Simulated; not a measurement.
**What a change does: single-point calculation on MoRu$_{3}$**

System: MoRu$_{3}$ (4 atoms in the cell).
Method of run A: DFT PBE, scalar-relativistic, plane waves, PAW, spin-polarised.

The structure was made by a generator, so it may or may not be a known phase. Text and figures count atoms from 1; the logs count them from 0 in places.

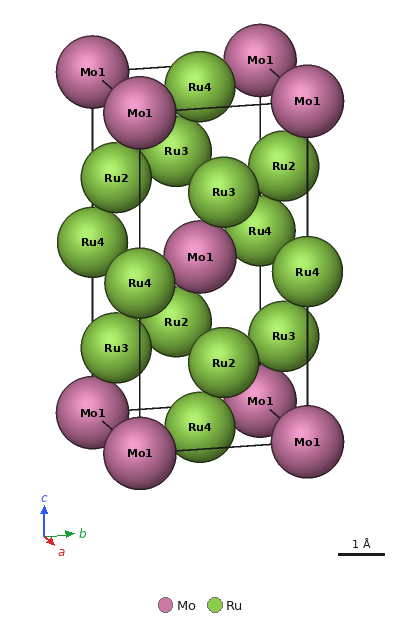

The input geometry (spheres-only view of the cell 2 times as large as that of the calculation, set on its symmetry axes, seen slightly off an axis; atoms are numbered from 1 in the order of the input). An atom can appear more than once, as a periodic image.

**The input, run A**
```yaml
crystal:
  lattice:
    - [-1.9206737, 1.9206737, 3.8741533]
    - [1.9206737, -1.9206737, 3.8741533]
    - [1.9206737, 1.9206737, -3.8741533]
  atoms:
    - { symbol: Mo, position: [0.0, 0.0, 0.0], spin: 1.0 }
    - { symbol: Ru, position: [0.75, 0.25, 0.5], spin: 1.0 }
    - { symbol: Ru, position: [0.25, 0.75, 0.5], spin: 1.0 }
    - { symbol: Ru, position: [0.5, 0.5, 0.0], spin: 1.0 }
basis:
  ecutwfc: 420
kpoints:
  mp_grid: { grid: [6, 6, 6] }
hamiltonian:
  xc: pbe
scf:
  occupations: { method: gaussian, width: 0.1 }
  lower_state_search: "off"
output:
  forces: true
  stress: true
  eigenvalues: true
  populations: true
magnetization:
  spin_polarized: true
```

Command:
```bash
dft run input.yaml --threads 1 --pin off --max-ram 3072MiB --backend cpu --events-out ev --progress --plain --runs-dir out
```

Hardware: 1 thread of AMD EPYC (Zen 3), 128 GiB of memory available, shared host.

**Output, shortened to warnings, some set-up lines, iterations and results (run A)**
```
WARN: the starting moments were not kept: the SCF closed with an absolute magnetisation of 1.0e-5 μB, where they sum to 4 μB in size (4 sites). That is at most 0.1 of that sum. Measured as dr2_m measures the in/out step, that magnetisation stands 1.5e-11 eV from none, at or under the dr2_threshold of 1.0e-7 eV: it is no larger than a step whose dr2_m would equal this threshold. The system may …
Basis set: ecut = 420 eV, 1113 PW (Γ), exchange–correlation on 64×64×64 points (8 copies of the dense FFT grid, shifted against one another)
Symmetry: 16 space group operations
k-points: 30 of 216
Initial density: superposition of atomic densities (chi_scale 0.1, normalization cell)
[...]
SCF iter   1: F=—  HF=-22593.948990 eV  |F-HF|=—  |Δ(HF+E_count)|=         —  Δρ=1.02e-1 (↑1.02e-1 ↓3.98e-2)  dr2=7.61e0  dr2_m=1.36e0  M=0.931 μB ∫|m|=0.937 μB  β_m=0.30  …
SCF iter   2: F=—  HF=-22592.794116 eV  |F-HF|=—  |Δ(HF+E_count)|=    1.15e0  Δρ=7.21e-2 (↑7.21e-2 ↓3.04e-2)  dr2=3.55e0  dr2_m=7.84e-1  M=0.709 μB ∫|m|=0.724 μB  β_m=0.30  …
SCF iter   3: F=—  HF=-22591.744139 eV  |F-HF|=—  |Δ(HF+E_count)|=    1.05e0  Δρ=3.25e-2 (↑2.77e-2 ↓3.25e-2)  dr2=7.33e-2  dr2_m=4.35e-1  M=0.561 μB ∫|m|=0.586 μB  β_m=0.30  …
SCF iter   4: F=—  HF=-22591.840963 eV  |F-HF|=—  |Δ(HF+E_count)|=   9.68e-2  Δρ=2.45e-2 (↑2.16e-2 ↓2.45e-2)  dr2=3.02e-2  dr2_m=2.62e-1  M=0.420 μB ∫|m|=0.452 μB  β_m=0.30  …
SCF iter   5: F=—  HF=-22591.899572 eV  |F-HF|=—  |Δ(HF+E_count)|=   5.86e-2  Δρ=1.78e-2 (↑1.66e-2 ↓1.78e-2)  dr2=4.34e-3  dr2_m=1.54e-1  M=0.329 μB ∫|m|=0.362 μB  β_m=0.30  …
[... 8 lines ...]
SCF iter  14: F=—  HF=-22591.963869 eV  |F-HF|=—  |Δ(HF+E_count)|=   2.69e-7  Δρ=2.04e-5 (↑1.51e-5 ↓2.04e-5)  dr2=1.25e-6  dr2_m=2.28e-8  M=-0.000 μB ∫|m|=0.000 μB  β_m=0.75  …
SCF iter  15: F=-22591.963869 eV  HF=-22591.963869 eV  |F-HF|=2.14e-9  |Δ(HF+E_count)|=   1.10e-7  Δρ=5.38e-6 (↑5.38e-6 ↓4.41e-6)  dr2=5.94e-9  dr2_m=1.15e-8  M=0.000 μB …
SCF iter  16: F=-22591.963869 eV  HF=-22591.963869 eV  |F-HF|=1.82e-10  |Δ(HF+E_count)|=   1.16e-8  Δρ=1.34e-6 (↑1.34e-6 ↓9.13e-7)  dr2=6.48e-10  dr2_m=5.72e-10  M=0.000 μB …
SCF iter  17: F=-22591.963869 eV  HF=-22591.963869 eV  |F-HF|=6.18e-11  |Δ(HF+E_count)|=  5.97e-10  Δρ=3.05e-7 (↑2.15e-7 ↓3.05e-7)  dr2=7.99e-11  dr2_m=2.29e-11  M=0.000 μB …
SCF 1 converged in 17 iterations: F = -22591.963869 eV  dr2 = 7.99e-11
SCF converged after 17 iterations
Magnetization: 0.0000 μB (31.0000 up, 31.0000 down)
Absolute magnetization: 0.0000 μB (∫|ρ↑−ρ↓|, with the PAW one-centre terms)
Spin contamination: 0.0000 ħ² per cell (⟨S²⟩ above its minimum at these occupations)
Per-site moments (μB) at R_I (Å): [(2.5366434782413954e-6, 1.1204501531162419), (1.1403965821151018e-6, 1.1204501531162419), (1.1403965821349925e-6, 1.1204501531162419), (-3.975500880195127e-6, 1.1204501531162419)]
Free energy (F): -22591.963869 eV
Harris-Foulkes:  -22591.963869 eV  (|F-HF|=6.18e-11)
Internal energy: -22591.948766 eV  (E = F + TS)
E sigma→0 (E₀):  -22591.956318 eV
Entropy (-TS):   -0.015103 eV (-3.776 meV/atom)
Fermi energy:    22.193987 eV
--- Per-component energies (eV) ---
  E_band       = -241.971360
  E_kinetic    = 1982.818431
  E_local      = -4679.614646  (includes V_loc(G=0)·N_el)
  E_nonlocal   = 1171.649803
  E_hartree    = 1519.304100
  E_xc         = -755.029143
  E_vxc        = -946.537861  (∫ρ·V_xc dr)
  E_paw        = -13583.360942  (= ΣΔE_a)
  E_vpaw       = -808.894722  (= ΣTr[D̂ρ^β])
  E_aug_tail   = -0.000491  (compensation charges beyond the density's cutoff)
  E_ewald      = -8247.715879
  E_smearing   = -0.015103  (= −TS)
  E_closure    = 0.000000  (closes the sum)
  Σ components = -22591.963869   (vs F -22591.963869, Δ=0.00e0)
--- Forces (eV/Å), atoms counted from 1 ---
  atom   1  Mo    -0.00000000     0.00000000     0.00000000
  atom   2  Ru    -0.00000000     0.00000000    -0.00000000
  atom   3  Ru     0.00000000    -0.00000000     0.00000000
  atom   4  Ru     0.00000000     0.00000000     0.00000000
  max |Σ_I F_I| component: 6.94e-18 eV/Å
--- Stress (GPa, compression-positive) ---
       -0.005540       0.000000       0.000000
        0.000000      -0.005540       0.000000
        0.000000       0.000000       0.040894
  P = ⅓ Tr σ = 0.0099 GPa (0.099 kbar)
--- Löwdin populations: 4 sites ---
  site symbol       q [e]    m [muB]
     0     Mo     13.8767     0.0000
     1     Ru     15.9277     0.0000
     2     Ru     15.9277     0.0000
     3     Ru     15.9119    -0.0000
  spilling = 0.005743 (of n_electrons = 62.000000)
```

For run B the input was changed thus:
```diff
-    - { symbol: Mo, position: [0.0, 0.0, 0.0], spin: 1.0 }
-    - { symbol: Ru, position: [0.75, 0.25, 0.5], spin: 1.0 }
-    - { symbol: Ru, position: [0.25, 0.75, 0.5], spin: 1.0 }
-    - { symbol: Ru, position: [0.5, 0.5, 0.0], spin: 1.0 }
+    - { symbol: Mo, position: [0.0, 0.0, 0.0] }
+    - { symbol: Ru, position: [0.75, 0.25, 0.5] }
+    - { symbol: Ru, position: [0.25, 0.75, 0.5] }
+    - { symbol: Ru, position: [0.5, 0.5, 0.0] }
-  populations: true
-magnetization:
-  spin_polarized: true
```

Predict how the results change.

The energy is the same within 0.01 meV per atom. The SCF takes 6 iterations against 17. On the same kind of shared host run B took about 0.23 times as long. The two runs start from different initial densities, which also moves the count.

**Output, shortened to warnings, some set-up lines, iterations and results (run B)**
```
Basis set: ecut = 420 eV, 1113 PW (Γ), exchange–correlation on 64×64×64 points (8 copies of the dense FFT grid, shifted against one another)
Symmetry: 16 space group operations
k-points: 30 of 216
Initial density: superposition of atomic densities (neutral atoms: chi_scale 0, normalization atom), corrected by the library's trained network
[...]
SCF iter   1: F=—  HF=-22591.962868 eV  |F-HF|=—  |Δ(HF+E_count)|=         —  Δρ=9.11e-3  dr2=2.68e-2  ethr=1.77e-3  ⟨swp⟩=5.1  Hψ=3723  notcnv=0
SCF iter   2: F=—  HF=-22591.964217 eV  |F-HF|=—  |Δ(HF+E_count)|=   1.35e-3  Δρ=4.71e-3  dr2=7.70e-3  ethr=4.32e-5  ⟨swp⟩=2.2  Hψ=1843  notcnv=0
SCF iter   3: F=—  HF=-22591.963899 eV  |F-HF|=—  |Δ(HF+E_count)|=   3.18e-4  Δρ=4.32e-4  dr2=1.09e-4  ethr=1.24e-5  ⟨swp⟩=1.3  Hψ=1110  notcnv=0
SCF iter   4: F=—  HF=-22591.963872 eV  |F-HF|=—  |Δ(HF+E_count)|=   2.69e-5  Δρ=1.23e-4  dr2=1.28e-5  ethr=1.76e-7  ⟨swp⟩=2.1  Hψ=1976  notcnv=0
SCF iter   5: F=—  HF=-22591.963869 eV  |F-HF|=—  |Δ(HF+E_count)|=   2.80e-6  Δρ=3.86e-5  dr2=7.41e-7  ethr=2.07e-8  ⟨swp⟩=2.0  Hψ=1482  notcnv=0
SCF iter   6: F=-22591.963869 eV  HF=-22591.963869 eV  |F-HF|=1.23e-8  |Δ(HF+E_count)|=   1.08e-7  Δρ=9.45e-6  dr2=3.70e-8  ethr=1.61e-10  ⟨swp⟩=7.1  Hψ=4588  notcnv=0
SCF 1 converged in 6 iterations: F = -22591.963869 eV  dr2 = 3.70e-8
SCF converged after 6 iterations
Free energy (F): -22591.963869 eV
Harris-Foulkes:  -22591.963869 eV  (|F-HF|=1.23e-8)
Internal energy: -22591.948766 eV  (E = F + TS)
E sigma→0 (E₀):  -22591.956317 eV
Entropy (-TS):   -0.015103 eV (-3.776 meV/atom)
Fermi energy:    22.193957 eV
--- Per-component energies (eV) ---
  E_band       = -241.973879
  E_kinetic    = 1982.819762
  E_local      = -4679.621668  (includes V_loc(G=0)·N_el)
  E_nonlocal   = 1171.652399
  E_hartree    = 1519.308265
  E_xc         = -755.029098
  E_vxc        = -946.537786  (∫ρ·V_xc dr)
  E_paw        = -13583.362055  (= ΣΔE_a)
  E_vpaw       = -808.895278  (= ΣTr[D̂ρ^β])
  E_aug_tail   = -0.000491  (compensation charges beyond the density's cutoff)
  E_ewald      = -8247.715879
  E_smearing   = -0.015103  (= −TS)
  E_closure    = -0.000000  (closes the sum)
  Σ components = -22591.963869   (vs F -22591.963869, Δ=0.00e0)
--- Forces (eV/Å), atoms counted from 1 ---
  atom   1  Mo    -0.00000000     0.00000000     0.00000000
  atom   2  Ru    -0.00000000     0.00000000    -0.00000000
  atom   3  Ru     0.00000000     0.00000000     0.00000000
  atom   4  Ru     0.00000000     0.00000000    -0.00000000
  max |Σ_I F_I| component: 6.94e-18 eV/Å
--- Stress (GPa, compression-positive) ---
       -0.005810       0.000000       0.000000
        0.000000      -0.005810      -0.000000
        0.000000      -0.000000       0.040550
  P = ⅓ Tr σ = 0.0096 GPa (0.096 kbar)
```

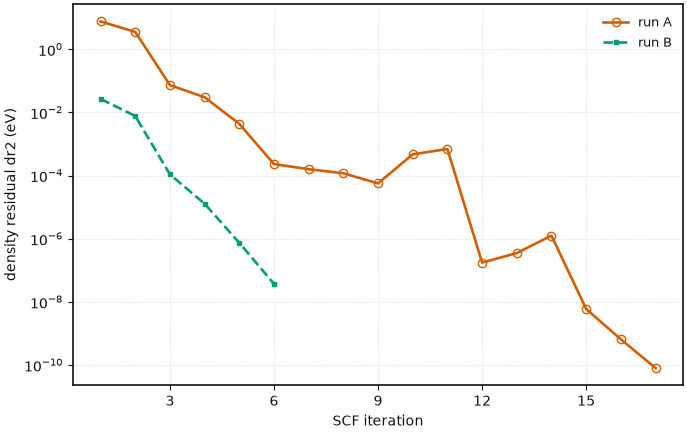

Convergence of the two runs: density residual dr2 against the SCF iteration. Run A takes 17 iterations in all, and run B takes 6.

**The two runs side by side**

```tsv
quantity	run A	run B
outcome	converged	converged
free energy per atom (eV)	−5647.9910	−5647.9910
energy per atom, smearing taken to zero (eV)	−5647.9891	−5647.9891
gap on the mesh (eV)	0.00	0.00
net moment of the cell (μB)	0.00	–
absolute moment of the cell (μB)	0.00	–
pressure (GPa)	0.01	0.01
largest force (eV/Å)	0.000	0.000
SCF iterations	17	6
irreducible k-points	30	30
plane waves at Γ	1113	1113
wall time (shared host)	19 s	4.3 s
```

For run A: Warnings: some starting moments were not kept.
